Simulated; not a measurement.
```xyz
9
charge 0, multiplicity 1
C     0.0000   -0.4477   -0.3818
C     0.0000   -0.4693    1.2492
O     0.0000    0.9970   -0.8434
H    -0.9603   -1.0385   -0.7884
H     0.9603   -1.0385   -0.7884
H     0.0000   -1.5841    1.6604
H     0.9608    0.0891    1.6705
H    -0.9608    0.0891    1.6705
H     0.0000    1.0088   -1.8818
```

Geometry: a fixed input geometry, not necessarily a minimum.

Work out the structure from the coordinates.

It has 9 atoms: 2 carbon, 6 hydrogen and 1 oxygen (C₂H₆O). As SMILES it reads `CCO`. It has no ring. Among its groups: alcohol. Coordination: 2 C tetrahedral; 1 O bent.

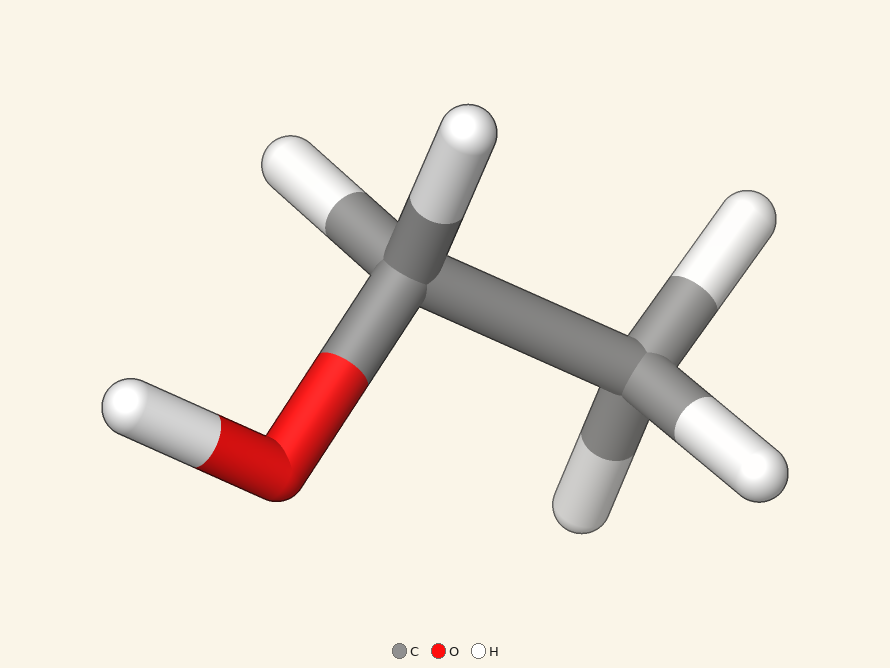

Simulated data, not a measurement (program: the program).
